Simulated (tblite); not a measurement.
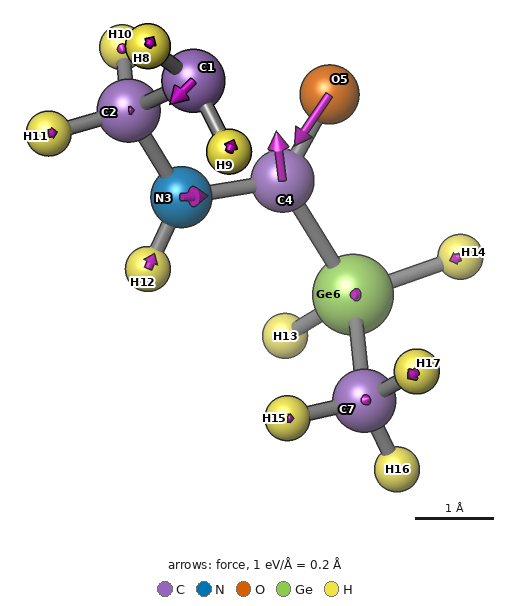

Starting geometry of C$_{4}$H$_{10}$GeNO (multiplicity 2) with the computed forces as purple arrows. The picture is a ball-and-stick view, seen from a free direction.

Method: tblite, GFN2-xTB geometry optimisation, gas phase. 

> Is this structure relaxed? If not, where do the atoms go?

It isn't relaxed: the largest force vector, on O5, is 4.13 eV/Å. The final displacements have little in common with the starting forces (cosine between the two patterns 0.15). The atom that moves furthest after the best rigid fit is H11 (1.98 Å). By element the largest moves are H 1.98 Å, C 1.33 Å, O 0.89 Å, Ge 0.61 Å, N 0.42 Å. Near-neighbour distances that change, for instance: C4–Ge6 1.931 → 2.005 Å, N3–C4 1.411 → 1.338 Å, C4–O5 1.280 → 1.214 Å, C1–C2 1.515 → 1.462 Å. Among the angles between lasting bonds that change: H8–C1–H9 107.1° → 118.8°, C2–C1–H9 108.3° → 119.6°, C2–C1–H8 112.7° → 121.5°. Among other motions, groups turn about C2–N3 by about 70°, C4–Ge6 by about 65°. The energy falls by 94.8 kJ/mol in 275 geometry steps. The run took 1.6 s on 1 thread of Arm Neoverse V2, on a shared host.
